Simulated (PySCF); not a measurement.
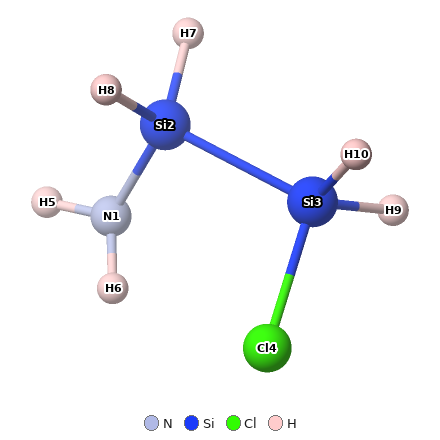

Si₂NH₆Cl, SMILES N[SiH2][SiH2]Cl. Vertical core-electron binding energies by ΔSCF (SCAN, pcX-1 on the ionised atom, pcseg-1 elsewhere, spin-free X2C; PySCF 2.14.0, at a PBE0-D3(BJ)/def2-SVP geometry (no frequency check)), gas phase, against the vacuum level. One atom of each kind was ionised; within a panel, areas follow the number of like atoms and 2j + 1 (2p levels are split by first-order spin-orbit coupling, an approximation), Gaussians of 0.8 eV full width. Only the regions named are shown. Lines closer than the width merge in the curve. The order of lines from different atoms under 0.3 eV apart is within the error of the method.

Question: Predict the Si 2p photoelectron lines.

Answer:
```
   level  atoms  binding energy (eV)
Si 2p1/2    Si3                108.3
Si 2p1/2    Si2                107.7
Si 2p3/2    Si3                107.6
Si 2p3/2    Si2                107.1
```

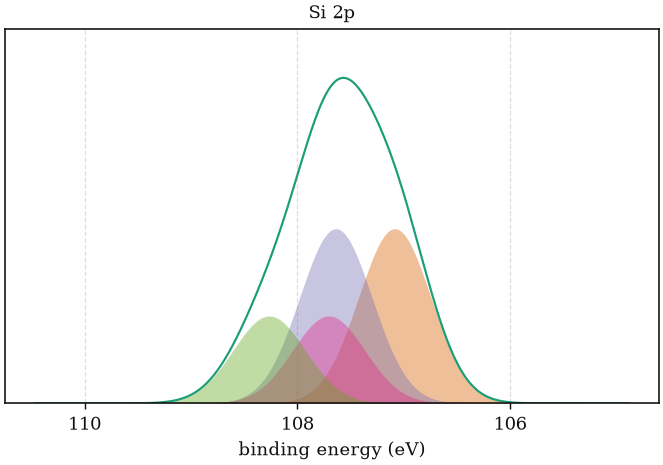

Note: one conformer of a flexible molecule.

Run time: the PySCF run behind this (10 atoms in its input) took 20 s on one thread of Arm Neoverse V1, with a peak memory of 0.53 GiB. The host was shared with other jobs.
